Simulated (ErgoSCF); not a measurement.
# UKT3/cc-pVDZ run of [O2]− (superoxide)

Aim: the energy change on altering one bond length of [O2]− (superoxide) at UKT3/cc-pVDZ, from 2 runs. 

The calculation is run with ErgoSCF 3.8.

### Step 1. Starting point

[O2]−: 2 atoms, total charge -1, spin state doublet. SMILES: `[O][O-]`. The coordinates come from a GFN2-xTB relaxation.

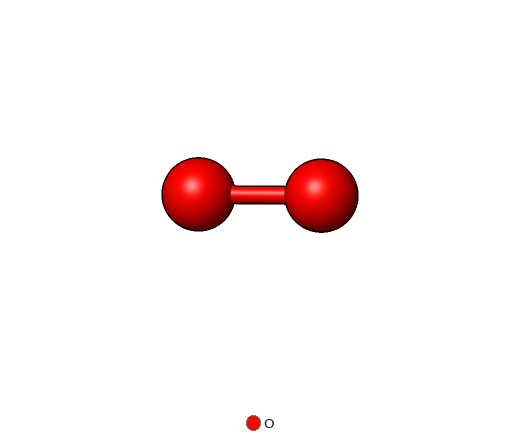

The structure, seen from a chosen angle (oxygen red).

### Step 2. A single-point energy at UKT3/cc-pVDZ

File input.ego:

```
set_nthreads("env")
molecule_inline
O    0.00000000   0.00000000   0.00000000
O    0.00000000   0.00000000   2.53502980
EOF
charge = -1
scf.max_number_of_iterations = 80
spin_polarization = 1
tmpdir = "."
XC.type = "Turbo"
basis = "cc-pVDZ"
scf.output_mulliken_pop = 1
run "KT3"
```

Started as:

```console
$ ergo input.ego
```

What it wrote:

```text
INMA ERGO version 3.8
[... 12 lines left out ...]
INDF Weighted mixed functional:
[... 22 lines left out ...]
ERDE Error in purification: Puri->info.converged() returned false.
ERDE get_dens_from_fock  (GetDensFromFock class) : error while getting density matrix; trying with diagonalization instead.
[... 5 lines left out ...]
INSC nuclearEnergy, energy_2el, energy = 25.246252, 102.214178, -149.366810
[... 21 lines left out ...]
INDE PURIFICATION CONVERGED after 42 iterations
[... 24 lines left out ...]
INDE PURIFICATION CONVERGED after 30 iterations
[... 22 lines left out ...]
INSC nuclearEnergy, energy_2el, energy = 25.246252, 86.432852, -152.243330
[... 21 lines left out ...]
INDE PURIFICATION CONVERGED after 42 iterations
[... 23 lines left out ...]
RESC CONVERGED after  10 iterations.
[... 5 lines left out ...]
INSC SCF: dipole_moment_z [atomic units] =      -1.26751490
[... 6 lines left out ...]
INSC Sum of Mulliken atomic spin densities:       1.0000000
```

Wall time 1.5 s (1 thread of Arm Neoverse V1, shared host); peak memory 0.26 GiB.

### Step 3. The distorted shape at the same level

File run.inp:

```
set_nthreads(1)
scf.output_mulliken_pop = 1
basis = "cc-pVDZ"
spin_polarization = 1
tmpdir = "."
scf.max_number_of_iterations = 80
charge = -1
XC.type = "Turbo"
molecule_inline
O    0.09731145   0.01794106  -0.04884186
O    0.07729358  -0.00767229   2.53739385
EOF
run "KT3"
```

Started as:

```console
$ ergo run.inp
```

What it wrote:

```text
INMA ERGO version 3.8
[... 12 lines left out ...]
INDF Weighted mixed functional:
[... 22 lines left out ...]
ERDE Error in purification: Puri->info.converged() returned false.
ERDE get_dens_from_fock  (GetDensFromFock class) : error while getting density matrix; trying with diagonalization instead.
[... 19 lines left out ...]
INSC nuclearEnergy, energy_2el, energy = 24.744436, 86.743723, -152.221681
[... 18 lines left out ...]
INDE PURIFICATION CONVERGED after 30 iterations
[... 16 lines left out ...]
INDE PURIFICATION CONVERGED after 42 iterations
[... 19 lines left out ...]
INSC nuclearEnergy, energy_2el, energy = 24.744436, 85.934924, -152.243623
[... 18 lines left out ...]
INDE PURIFICATION CONVERGED after 30 iterations
[... 13 lines left out ...]
RESC FINAL ENERGY:       -152.24362268209
[... 4 lines left out ...]
INSC SCF: dipole_moment_z [atomic units] =      -1.24427600
[... 6 lines left out ...]
INSC Sum of Mulliken atomic spin densities:       1.0000000
```

It took 1.5 s on 1 thread of Arm Neoverse V1, shared host; peak memory 0.26 GiB.

### Step 4. Results

Level: UKT3/cc-pVDZ.

```
                                                         quantity          value
                                        first shape: total energy  -152.24333 Eh
                                                first shape: ⟨S²⟩          0.753
                                    distorted shape: total energy  -152.24362 Eh
                                            distorted shape: ⟨S²⟩          0.753
energy change with the O1–O2 bond stretched from 1.341 to 1.369 Å      -0.008 eV
```

In words: With the O1–O2 bond stretched from 1.341 to 1.369 Å the energy falls by 0.01 eV (0.2 kcal/mol). The first shape isn't relaxed at this level, so the change isn't measured from a minimum.
